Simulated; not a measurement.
# Band structure of 1T-SnS₂ bilayer in an electric field

1T-SnS₂ bilayer; a = 3.666 Å in the plane. Calculated with the PBE functional (a plane-wave cutoff of 420 eV and 18 × 18 × 1 k-points). The field stands at right angles to the layer. Each panel has its zero at its own valence-band top.

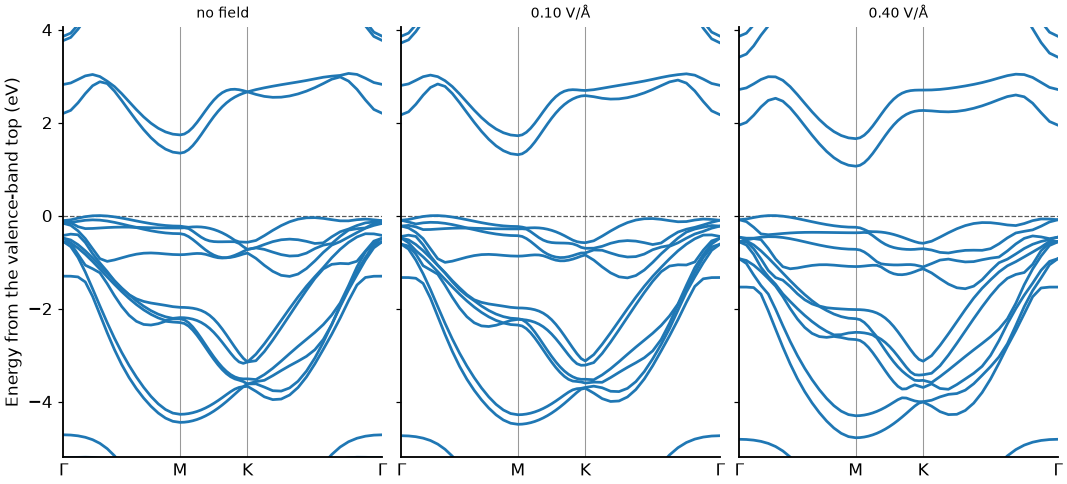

```
   field  gap on the path (eV)  smallest vertical gap (eV)                                     valence top  conduction bottom
no field                  1.34                        1.57  between Γ and M (about 31 % of the way from Γ)                  M
0.10 V/Å                  1.31                        1.55  between Γ and M (about 31 % of the way from Γ)                  M
0.40 V/Å                  1.06                        1.31  between Γ and M (about 25 % of the way from Γ)                  M
```

The gap on this path is largest with no field, 1.34 eV, and smallest with 0.40 V/Å, 1.06 eV. Gaps from PBE tend to fall short of measured ones, often by a third or more. Spin–orbit coupling is left out.

Run times and hardware (PBE-D3(BJ), SnS2, 6 atoms, k-mesh 18×18×1, cutoff 420 eV), all on 4 threads of AMD EPYC 9R14 (Zen 4), shared host:

| run | runs | wall time |
| --- | --- | --- |
| SCF, bands and DOS | 1 | 9.9 s |
| SCF and bands | 2 | 10 to 11 s each |
